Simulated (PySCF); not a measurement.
**One shape, several levels: triplet C6H12**

We compute a comparison of 6 runs (U-r2SCAN/6-31G*, UB3LYP/6-31G*, UM06-L/6-31G*, UPBE/6-31G*, UPBE0/6-31G*, UTPSS/6-31G*) of triplet C6H12. 

Program for the calculation: PySCF 2.14.0.

1 further run of the same task is left out (set aside as unsound or not needed).

## Step 1: The structure to begin with

C6H12 has 18 atoms, charge 0, and is taken as a triplet. SMILES of the parent species: `C/C=C/CCC`. Geometry: relaxed at GFN2-xTB. This is one conformer, not always the lowest. That shape belongs to the parent species and isn't relaxed for this state.

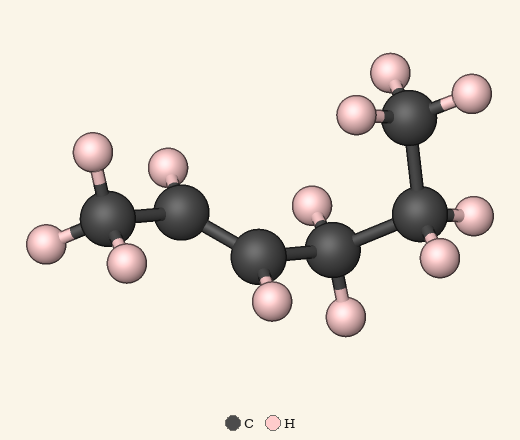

Viewed from a chosen angle; carbon dark grey, hydrogen pink.

## Step 2: A single-point energy at U-r2SCAN/6-31G(d) (spherical functions) (run 1)

File job.py:

```python
from pyscf import gto, dft

mol = gto.Mole()
mol.atom = [
    ('C', (0.394820, 0.137400, 2.830940)),
    ('C', (-0.090830, -0.435680, 1.540880)),
    ('C', (0.618160, -0.496460, 0.426770)),
    ('C', (0.129090, -1.060720, -0.868860)),
    ('C', (0.125150, -0.003660, -1.978870)),
    ('C', (-0.848160, 1.129170, -1.678720)),
    ('H', (-0.263120, 0.943160, 3.156780)),
    ('H', (0.390890, -0.625630, 3.609560)),
    ('H', (1.404460, 0.528640, 2.728860)),
    ('H', (-1.101660, -0.824060, 1.557780)),
    ('H', (1.628590, -0.106560, 0.408910)),
    ('H', (0.784830, -1.883060, -1.170840)),
    ('H', (-0.879300, -1.459810, -0.742490)),
    ('H', (1.132850, 0.403080, -2.091020)),
    ('H', (-0.149420, -0.479060, -2.923420)),
    ('H', (-0.579120, 1.622510, -0.747320)),
    ('H', (-1.861050, 0.744220, -1.580240)),
    ('H', (-0.836190, 1.866520, -2.478700)),
]
mol.spin = 2
mol.max_memory = 1860
mol.basis = '6-31g*'
mol.verbose = 3
mol.charge = 0
mol.build()

calc0 = dft.UKS(mol)
calc0.xc = 'r2scan'
calc0.grids.level = 5
calc0.conv_tol = 1e-10
calc0.kernel()
if not calc0.converged:
    calc0 = calc0.newton().run(calc0.mo_coeff, calc0.mo_occ)

e_tot = calc0.e_tot
print(f'total energy: {e_tot:.8f} hartree')
```

Launch:

```console
OMP_NUM_THREADS=1 python job.py
```

Standard output:

```text
WARN: HOMO -0.0797324793884799 >= LUMO -0.309026929727972

WARN: HOMO 0.0439501144909435 >= LUMO -0.0629996892177673

WARN: HOMO -0.0468430123169381 >= LUMO -0.148955719118223

WARN: HOMO -0.0472246289851106 >= LUMO -0.139311679155204

WARN: HOMO -0.0506732034816899 >= LUMO -0.139476028967657

WARN: HOMO -0.050348170207521 >= LUMO -0.138521143100973

WARN: HOMO -0.0506211031022765 >= LUMO -0.13865804656789

WARN: HOMO -0.0504927089834539 >= LUMO -0.138522960478749

WARN: HOMO -0.0505380934003274 >= LUMO -0.138561590440941

WARN: HOMO -0.0505304275375935 >= LUMO -0.138551913620618

WARN: HOMO -0.050530331577336 >= LUMO -0.138552484478039

WARN: HOMO -0.0505322139823958 >= LUMO -0.138554152222802

WARN: HOMO -0.0505304508261548 >= LUMO -0.138552321961124

converged SCF energy = -235.521888533625  <S^2> = 2.0112092  2S+1 = 3.0074635
total energy: -235.52188853 hartree
```

It took 3.4 min on 1 thread of Arm Neoverse V2, shared host; peak memory 0.65 GiB.

## Step 3: The energy at UB3LYP/6-31G(d) (spherical functions) (run 2)

File job.py:

```python
from pyscf import gto, dft

mol = gto.M(
    atom='''
C      0.394820     0.137400     2.830940
C     -0.090830    -0.435680     1.540880
C      0.618160    -0.496460     0.426770
C      0.129090    -1.060720    -0.868860
C      0.125150    -0.003660    -1.978870
C     -0.848160     1.129170    -1.678720
H     -0.263120     0.943160     3.156780
H      0.390890    -0.625630     3.609560
H      1.404460     0.528640     2.728860
H     -1.101660    -0.824060     1.557780
H      1.628590    -0.106560     0.408910
H      0.784830    -1.883060    -1.170840
H     -0.879300    -1.459810    -0.742490
H      1.132850     0.403080    -2.091020
H     -0.149420    -0.479060    -2.923420
H     -0.579120     1.622510    -0.747320
H     -1.861050     0.744220    -1.580240
H     -0.836190     1.866520    -2.478700
''',
    basis='6-31g*',
    verbose=4,
    max_memory=1860,
    spin=2,
)

mf = dft.UKS(mol)
mf.xc = 'b3lyp'
mf.conv_tol = 1e-10
mf.grids.level = 5
mf.kernel()
if not mf.converged:
    mf = mf.newton().run(mf.mo_coeff, mf.mo_occ)

e_tot = mf.e_tot
print('E = %.10f Eh' % e_tot)
```

Launch:

```console
OMP_NUM_THREADS=1 python job.py
```

Standard output:

```text
PySCF version 2.14.0

[... 73 lines left out ...]
[... the frontier-level lines of each cycle are left out ...]
[... 11 lines left out ...]
[... 11 lines left out ...]
[... 11 lines left out ...]
[... 11 lines left out ...]
[... 1 line left out ...]
cycle= 10 E= -235.680277836857  delta_E= -2.3e-09  |g|= 1.17e-05  |ddm|= 0.000121


cycle= 11 E= -235.680277836955  delta_E= -9.75e-11  |g|= 5.41e-06  |ddm|= 2.53e-05


Extra cycle  E= -235.680277836957  delta_E= -2.39e-12  |g|= 5.94e-06  |ddm|= 1.35e-05
converged SCF energy = -235.680277836957  <S^2> = 2.0066658  2S+1 = 3.0044406
E = -235.6802778370 Eh
```

Run time: 84 s. Hardware: 1 thread of Arm Neoverse V2, shared host; peak memory 0.61 GiB.

## Step 4: The energy at UM06-L/6-31G(d) (spherical functions) (run 3)

File calc.py:

```python
from pyscf import gto, dft

mol = gto.M(
    atom='''
C      0.746102     0.259648     5.349701
C     -0.171644    -0.823316     2.911841
C      1.168153    -0.938173     0.806478
C      0.243945    -2.004470    -1.641907
C      0.236499    -0.006916    -3.739522
C     -1.602790     2.133822    -3.172321
H     -0.497225     1.782314     5.965450
H      0.738675    -1.182269     6.821080
H      2.654045     0.998985     5.156798
H     -2.081836    -1.557248     2.943778
H      3.077589    -0.201369     0.772728
H      1.483114    -3.558468    -2.212567
H     -1.661636    -2.758641    -1.403103
H      2.140776     0.761711    -3.951455
H     -0.282363    -0.905292    -5.524463
H     -1.094378     3.066100    -1.412230
H     -3.516875     1.406372    -2.986221
H     -1.580170     3.527212    -4.684064
''',
    basis='6-31g*',
    unit='bohr',
    charge=0,
    max_memory=1860,
    spin=2,
    verbose=3,
)

mf = dft.UKS(mol, xc='m06-l')
mf.grids.level = 5
mf.conv_tol = 1e-10
mf.kernel()
if not mf.converged:
    mf = mf.newton().run(mf.mo_coeff, mf.mo_occ)

e_tot = mf.e_tot
print('E(%s) = %.9f' % ('M06-L', e_tot))
```

Launch:

```console
OMP_NUM_THREADS=1 python calc.py
```

Standard output:

```text
WARN: HOMO -0.0820825332620996 >= LUMO -0.312603398273219

WARN: HOMO 0.0539161012311689 >= LUMO -0.0651411124221908

WARN: HOMO -0.0408913292531432 >= LUMO -0.153844073023176

WARN: HOMO -0.0409255555053689 >= LUMO -0.14243267927107

WARN: HOMO -0.0451604239099686 >= LUMO -0.142190764384204

WARN: HOMO -0.0448614078325806 >= LUMO -0.140549567401565

WARN: HOMO -0.0452223513292114 >= LUMO -0.140548843256395

WARN: HOMO -0.0451111043717676 >= LUMO -0.140384769814262

WARN: HOMO -0.0451536163744755 >= LUMO -0.14041020701026

WARN: HOMO -0.045144385566624 >= LUMO -0.140401404460257

WARN: HOMO -0.0451420985953228 >= LUMO -0.140401410025289

WARN: HOMO -0.0451445487230613 >= LUMO -0.140403969708754

WARN: HOMO -0.0451434459263216 >= LUMO -0.140403431946636

WARN: HOMO -0.0451440533736154 >= LUMO -0.140404238337696

converged SCF energy = -235.635654211093  <S^2> = 2.0113589  2S+1 = 3.007563
E(M06-L) = -235.635654211
```

Wall time 3.6 min (1 thread of Arm Neoverse V2, shared host); peak memory 0.65 GiB.

Runs 4 to 5 aren't shown in full; the table further down has their settings and results.

## Step 5: A single-point energy at UTPSS/6-31G(d) (spherical functions) (run 6)

File calc.py:

```python
from pyscf import gto, dft

mol = gto.Mole()
mol.atom = '''
C      0.394820     0.137400     2.830940
C     -0.090830    -0.435680     1.540880
C      0.618160    -0.496460     0.426770
C      0.129090    -1.060720    -0.868860
C      0.125150    -0.003660    -1.978870
C     -0.848160     1.129170    -1.678720
H     -0.263120     0.943160     3.156780
H      0.390890    -0.625630     3.609560
H      1.404460     0.528640     2.728860
H     -1.101660    -0.824060     1.557780
H      1.628590    -0.106560     0.408910
H      0.784830    -1.883060    -1.170840
H     -0.879300    -1.459810    -0.742490
H      1.132850     0.403080    -2.091020
H     -0.149420    -0.479060    -2.923420
H     -0.579120     1.622510    -0.747320
H     -1.861050     0.744220    -1.580240
H     -0.836190     1.866520    -2.478700
'''
mol.verbose = 4
mol.charge = 0
mol.basis = '6-31g*'
mol.spin = 2
mol.max_memory = 1860
mol.build()

mf = dft.UKS(mol, xc='tpss')
mf.conv_tol = 1e-10
mf.grids.level = 5
mf.kernel()
if not mf.converged:
    mf = mf.newton().run(mf.mo_coeff, mf.mo_occ)

e_tot = mf.e_tot
print('E(%s) = %.9f' % ('TPSS', e_tot))
```

Launch:

```console
OMP_NUM_THREADS=1 python calc.py
```

Standard output:

```text
PySCF version 2.14.0

[... 80 lines left out ...]
[... the frontier-level lines of each cycle are left out ...]
[... 17 lines left out ...]
[... 17 lines left out ...]
[... 17 lines left out ...]
[... 1 line left out ...]
cycle= 12 E= -235.720678156743  delta_E= -1.08e-10  |g|= 7.21e-06  |ddm|= 2.89e-05


cycle= 13 E= -235.720678156771  delta_E= -2.82e-11  |g|= 2.88e-06  |ddm|= 1.41e-05


Extra cycle  E= -235.72067815677  delta_E= 1.08e-12  |g|= 3.76e-06  |ddm|= 9.25e-06
converged SCF energy = -235.72067815677  <S^2> = 2.0084393  2S+1 = 3.005621
E(TPSS) = -235.720678157
```

Wall time 3.7 min (1 thread of Arm Neoverse V2, shared host); peak memory 0.65 GiB.

## Step 6: Overview of the runs

```csv
run,level,energy (Eh),dipole moment (D),HOMO energy (eV),⟨S²⟩,wall time
1,U-r2SCAN/6-31G* (spherical functions),-235.521889,0.10,-1.38,2.011,3.4 min
2,UB3LYP/6-31G* (spherical functions),-235.680278,0.10,-1.91,2.007,84 s
3,UM06-L/6-31G* (spherical functions),-235.635654,0.09,-1.23,2.011,3.6 min
4,UPBE/6-31G* (spherical functions),-235.327050,0.12,-0.94,2.006,99 s
5,UPBE0/6-31G* (spherical functions),-235.384356,0.09,-2.28,2.008,89 s
6,UTPSS/6-31G* (spherical functions),-235.720678,0.08,-1.10,2.008,3.7 min
```

## Step 7: Results

```
                                 quantity          value
                      run 6: total energy  -235.72068 Eh
                     run 6: dipole moment         0.08 D
run 6: HOMO energy (highest over α and β)       -1.10 eV
                              run 6: ⟨S²⟩          2.008
```

In words: The dipole moment (its size) runs from 0.08 D (UTPSS/6-31G*) to 0.12 D (UPBE/6-31G*). Totals of different functionals can't be ranked against each other. All runs together took 15 min, the longest 3.7 min.
